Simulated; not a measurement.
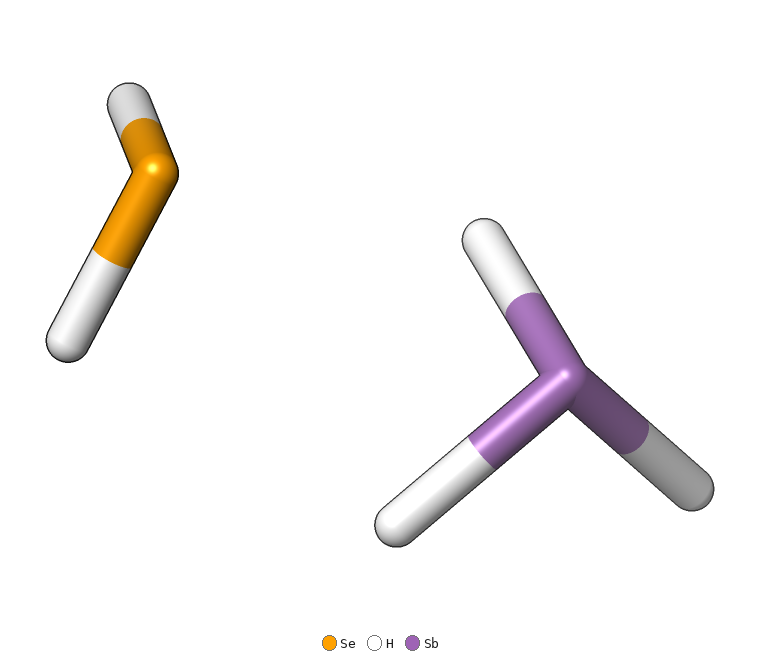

Geometry: a pair of rigid molecules at a changed separation. Level of theory: RKS r2SCAN-D4/def2-TZVPPD, core potentials on Sb.

Computed properties:

The species is H₅SbSe (`[SbH3].[SeH2]`).
- dispersion correction: −2.8 kJ/mol

Time and hardware: the r2SCAN-D4/def2-TZVPPD run behind this (7 atoms in its input) took 3.3 s (wall time) on 4 threads of Arm Neoverse V1. The host was shared, so the time is rough. The program was a development build.
